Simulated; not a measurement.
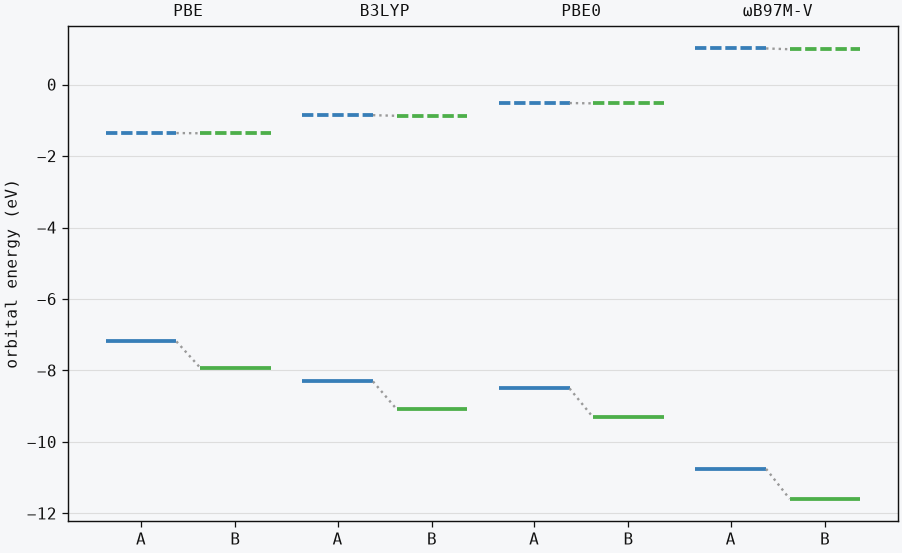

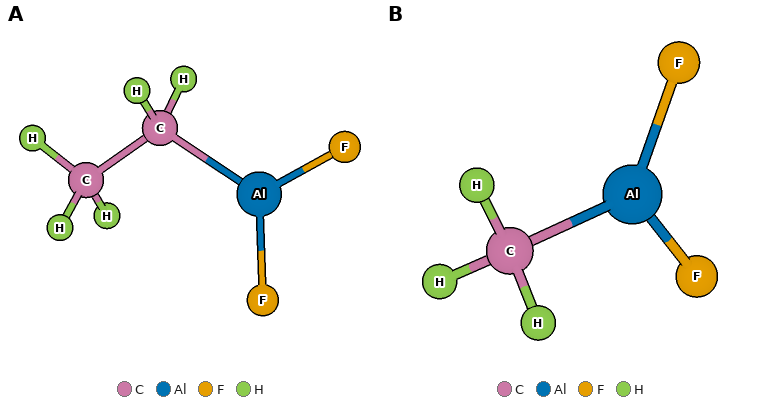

One change: A, C₂H₅AlF₂ (SMILES C[CH2][Al]([F])[F]), becomes B, CH₃AlF₂ (SMILES [CH3][Al]([F])[F]). CH₃ on C is replaced by H. HOMO (solid) and LUMO (dashed) computed in def2-TZVPP at PBE0-D4/def2-TZVP geometries, both minima by their frequencies, gas phase. Empty levels above zero depend strongly on the basis.

Question: What does the change do to HOMO and LUMO?

Answer: PBE: the HOMO falls by 0.73 eV, the LUMO hardly moves, and the separation goes from 5.83 to 6.56 eV. B3LYP: the HOMO falls by 0.77 eV, the LUMO falls by 0.02 eV, and the separation goes from 7.45 to 8.21 eV. PBE0: the HOMO falls by 0.81 eV, the LUMO hardly moves, and the separation goes from 7.99 to 8.79 eV. ωB97M-V: the HOMO falls by 0.84 eV, the LUMO falls by 0.02 eV, and the separation goes from 11.77 to 12.58 eV.

Question: Do the functionals agree on the effect?

Answer: They agree on the direction for both levels; the HOMO shift lies between −0.84 and −0.73 eV and the LUMO shift between −0.02 and −0.01 eV, while the separations themselves differ by up to 6.0 eV between functionals.

Note: one conformer of each flexible molecule.
